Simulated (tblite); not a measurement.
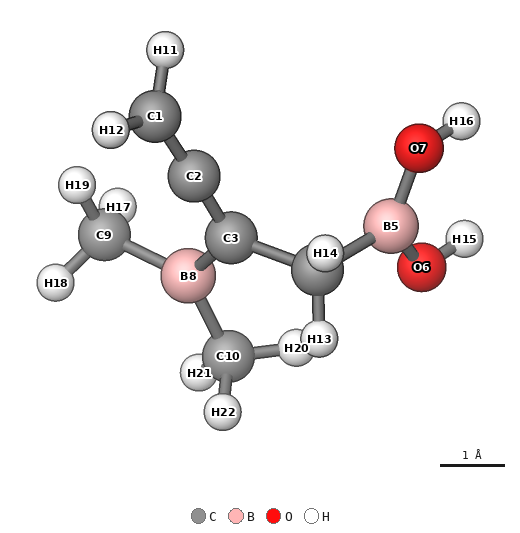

The input geometry (ball-and-stick view, seen at a tilt; atoms are numbered from 1 in the order of the input).

## C6H12B2O2: relaxed scan

The run: relaxed scan of C6H12B2O2, SMILES C=C=C(CB(O)O)B(C)C. Method and program: GFN2-xTB relaxed scan under a harmonic restraint, gas phase (tblite 0.8.0).

## Input file
```
{"job": {"xc": "GFN2-xTB", "basis": "xTB", "coordinate": [["t", [8, 7, 2, 1], 0.25], ["t", [8, 7, 2, 3], 0.25], ["t", [9, 7, 2, 1], 0.25], ["t", [9, 7, 2, 3], 0.25]], "kind": "drive"}, "charge": 0, "multiplicity": 1}
C     -0.648046     2.838805    -1.093990
C     -0.314007     1.614135    -0.844895
C      0.064112     0.386561    -0.587132
C     -0.625476    -0.756832    -1.322239
B     -1.754510    -1.381345    -0.379401
O     -1.449069    -2.453836     0.394784
O     -2.975495    -0.794828    -0.377340
B      1.175427     0.116939     0.464297
C      1.759127     1.296093     1.341293
C      1.732280    -1.347250     0.654060
H     -1.438865     3.333118    -0.551844
H     -0.155424     3.423668    -1.855308
H      0.120366    -1.503300    -1.587104
H     -1.076197    -0.374648    -2.238059
H     -2.136474    -2.789366     0.972359
H     -3.638439    -1.148563     0.217474
H      1.483345     1.151947     2.386194
H      2.848067     1.304287     1.321329
H      1.410046     2.282541     1.046610
H      0.921414    -2.063786     0.767410
H      2.403327    -1.454692     1.503333
H      2.284080    -1.660263    -0.232680
```

The first line tells a small driver script what to run in tblite; the rest is the geometry in Å.

Run on 1 CPU thread, shared host.

Launched with:
```bash
OMP_NUM_THREADS=1 python <driver script> task.json out
```

## The program's output
```
point  coordinate     E/eV
  0    -68.300     -804.59419
  1    -53.400     -804.56170
  2    -38.500     -804.51104
  3    -23.400     -804.46331
  4     -8.400     -804.42131
  5      7.000     -804.40832
  6     22.300     -804.44051
  7     37.300     -804.47950
  8     52.300     -804.53510
  9     67.200     -804.57301
 10     82.000     -804.58758
 11     96.900     -804.58109
```

## Results in brief

```json
{"quantity": "outcome", "value": "converged"}
{"quantity": "wall time", "value": "4.9 s"}
{"quantity": "peak memory", "value": "0.19 GiB"}
```

Hardware used: one thread of Arm Neoverse V2. The machine was shared with other jobs.
